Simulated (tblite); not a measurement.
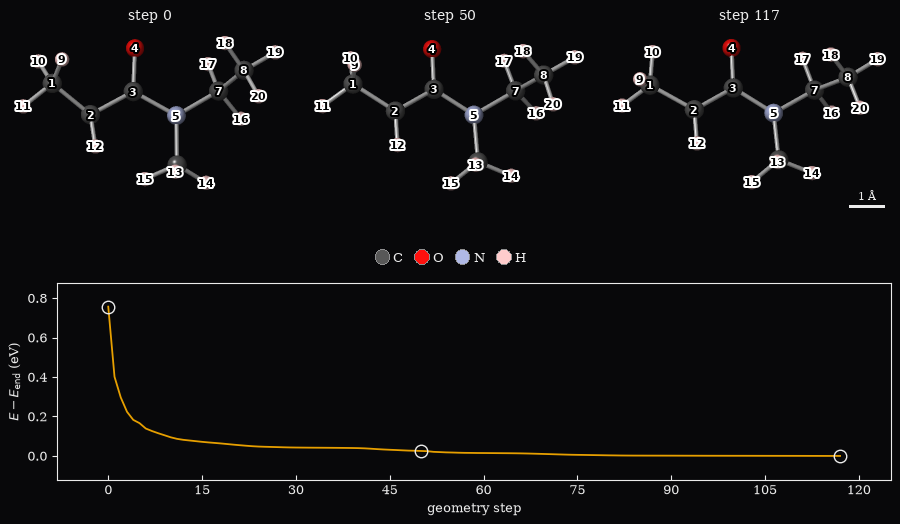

Frames of a relaxation of C6H12NO (multiplicity 2), marked on the history of the run. Style: ball-and-stick. Shown face on.

Method: GFN2-xTB geometry optimisation, gas phase (tblite). 

Describe the path.

Answer. After 117 geometry steps the energy has fallen by 0.757 eV. An H atom moves most after the best rigid fit: 0.87 Å. By element the largest moves are H 0.87 Å, C 0.33 Å, O 0.14 Å, N 0.11 Å. Some distances before and after: C–N 1.432 → 1.380 Å, C–O 1.283 → 1.234 Å, C–H 1.132 → 1.087 Å, C–C 1.491 → 1.528 Å. Among the angles between lasting bonds that change: C–C–H 114.6° → 121.7°, N–C–H 104.1° → 111.0°, C–N–C 118.3° → 124.0°. From step 0 to 50: an H atom moves most (0.36 Å), energy −0.732 eV. From step 50 to 117: an H atom moves most (0.58 Å), energy −0.025 eV.

```json
{"step": "0", "E − E(0), eV": "0.0000"}
{"step": "1", "E − E(0), eV": "-0.3556"}
{"step": "2", "E − E(0), eV": "-0.4605"}
{"step": "3", "E − E(0), eV": "-0.5333"}
{"step": "4", "E − E(0), eV": "-0.5742"}
{"step": "5", "E − E(0), eV": "-0.5908"}
{"step": "6", "E − E(0), eV": "-0.6180"}
{"step": "7", "E − E(0), eV": "-0.6308"}
{"step": "8", "E − E(0), eV": "-0.6419"}
{"step": "9", "E − E(0), eV": "-0.6522"}
{"step": "10", "E − E(0), eV": "-0.6626"}
{"step": "16", "E − E(0), eV": "-0.6884"}
{"step": "21", "E − E(0), eV": "-0.7025"}
{"step": "27", "E − E(0), eV": "-0.7122"}
{"step": "33", "E − E(0), eV": "-0.7152"}
{"step": "38", "E − E(0), eV": "-0.7164"}
{"step": "44", "E − E(0), eV": "-0.7242"}
{"step": "49", "E − E(0), eV": "-0.7308"}
{"step": "55", "E − E(0), eV": "-0.7396"}
{"step": "61", "E − E(0), eV": "-0.7425"}
{"step": "66", "E − E(0), eV": "-0.7440"}
{"step": "72", "E − E(0), eV": "-0.7492"}
{"step": "78", "E − E(0), eV": "-0.7529"}
{"step": "83", "E − E(0), eV": "-0.7550"}
{"step": "89", "E − E(0), eV": "-0.7555"}
{"step": "94", "E − E(0), eV": "-0.7559"}
{"step": "100", "E − E(0), eV": "-0.7562"}
{"step": "106", "E − E(0), eV": "-0.7564"}
{"step": "111", "E − E(0), eV": "-0.7567"}
{"step": "117", "E − E(0), eV": "-0.7570"}
```

Cost: the GFN2-xTB geometry optimisation behind this (20 atoms in its input) took 0.9 s (wall time) on one thread of Arm Neoverse V1, with a peak memory of 0.18 GiB. The host was shared, so the time is rough.
